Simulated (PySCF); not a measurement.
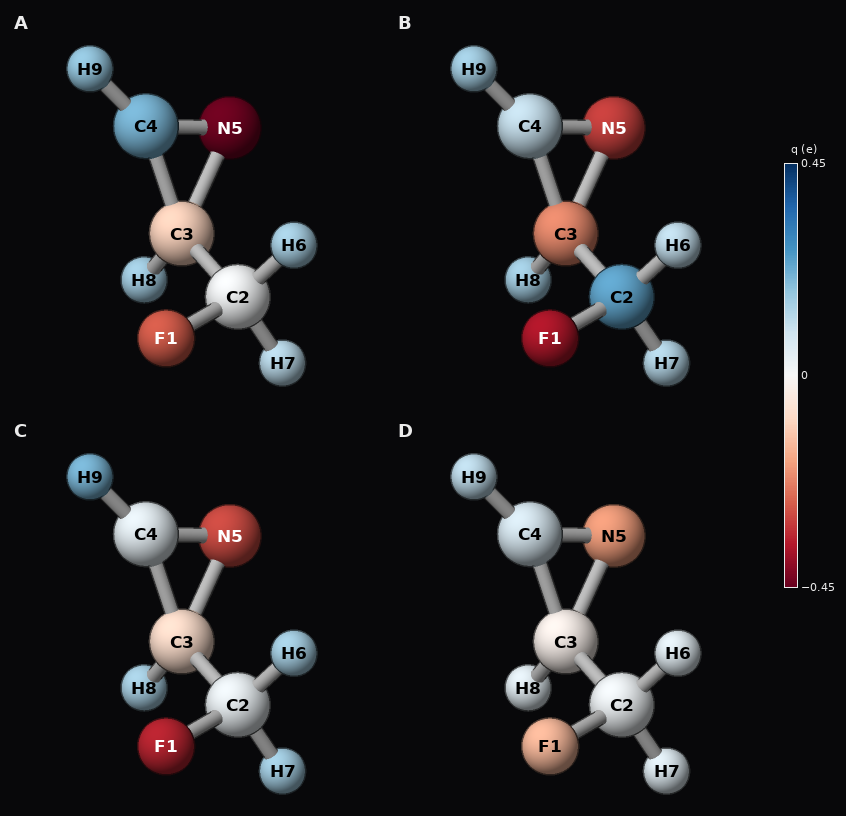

Atomic charges of one calculation by 4 schemes, on one colour scale. The geometry was computed by an optimisation with PBE0-D3(BJ)/def2-SVP. No frequency run is at hand to confirm it as a minimum. Computed with PBE0/pcSseg-1 in acetonitrile (IEF-PCM) (PySCF 2.14.0).

**The schemes are ESP-fitted, Hirshfeld, IAO, Mulliken. Which panel shows which?**

A ESP-fitted, B Mulliken, C IAO, D Hirshfeld.

List the charges (e), one line for each set of equivalent atoms.

| atom | ESP-fitted | Mulliken | IAO | Hirshfeld |
| --- | --- | --- | --- | --- |
| F1 | −0.27 | −0.36 | −0.34 | −0.15 |
| C2 | 0.01 | 0.23 | 0.03 | 0.02 |
| C3 | −0.10 | −0.21 | −0.08 | −0.02 |
| C4 | 0.21 | 0.10 | 0.04 | 0.07 |
| N5 | −0.44 | −0.31 | −0.29 | −0.19 |
| H6 | 0.15 | 0.11 | 0.15 | 0.05 |
| H7 | 0.12 | 0.13 | 0.15 | 0.06 |
| H8 | 0.15 | 0.15 | 0.14 | 0.05 |
| H9 | 0.17 | 0.15 | 0.20 | 0.12 |

The PBE0/pcSseg-1 NMR shielding run behind this (9 atoms in its input) took 5.3 s of wall time on one thread (processor not recorded).
